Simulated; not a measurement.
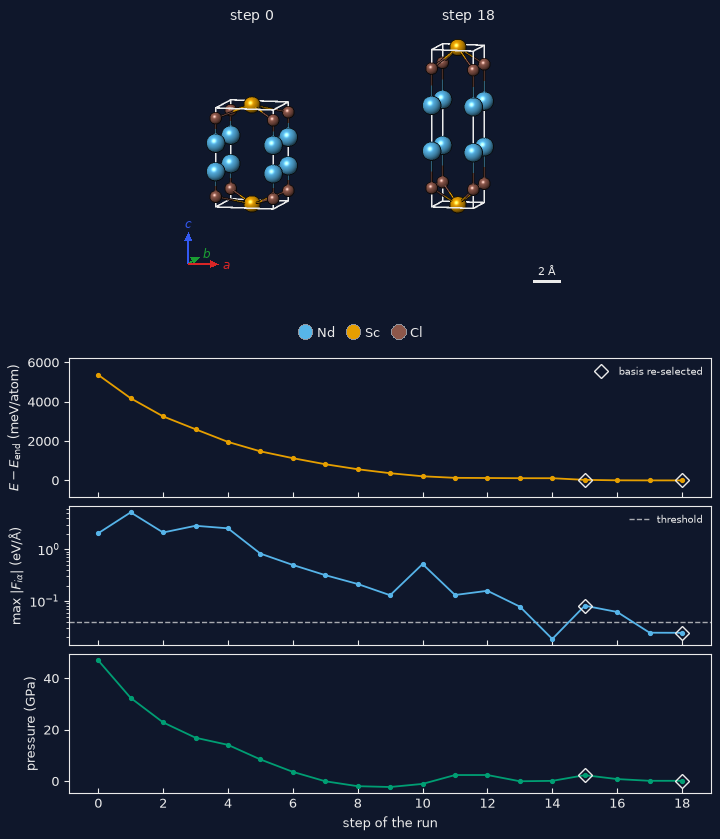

First and last geometry of a relaxation of crystalline Nd2ScCl2 (a generated structure, set up in P4/mmm) (coarse preliminary run), with the history of the run. The picture is a ball-and-stick view of the cell of the calculation, seen slightly off an axis.

Theory: DFT PBE, scalar-relativistic, plane waves, PAW; 4f electrons in the core of a trivalent norm-conserving potential. (plane-wave cutoff 660 eV; k-point mesh 4 × 4 × 2; occupations gaussian; smearing width 0.1 eV; no spin polarisation; cell and atoms relaxed; force threshold 0.04 eV/Å; at most 70 steps)

### What do the curves and the structures tell?

It converged. The largest moves relative to the cell, 0.21 Å, are those of Cl atoms. Largest moves by element: Cl 0.21 Å, Nd 0.02 Å. Sc stays in place. The drawn cell changes as follows: a = b 4.540 → 3.287 Å (−27.6 %), c 7.631 → 12.124 Å (+58.9 %); the volume changes by −16.7 %. Near-neighbour distances that change, for instance: Cl–Cl 1.579 → 2.924 Å, Nd–Nd 2.196 → 3.526 Å, Nd–Nd 4.540 → 3.287 Å, Sc–Sc 4.540 → 3.287 Å. Near contacts open, among them: Cl–Cl (1.58 → 2.92 Å). Among the angles between lasting bonds that change: Sc–Cl–Sc 152.4° → 115.7°, Nd–Cl–Sc 103.8° → 122.2°, Sc–Cl–Sc 86.7° → 73.5°. The space group stays P4/mmm (No. 123). The energy falls by 5367 meV per atom in 16 accepted moves (18 points after the start). Largest force component: 2 eV/Å at the start, 0.024 eV/Å at the end. The pressure goes from 46.98 to 0.14 GPa. At 2 points the geometry stayed and the basis and grid were re-selected for the new cell (energy shift of 83.9 meV per atom at most each time). Cost: 4.1 min on 1 thread of Arm Neoverse N1, on a shared host, peak memory 0.48 GiB.

Limits of the set-up: the k-point mesh may be coarse for a cell with partly filled bands.
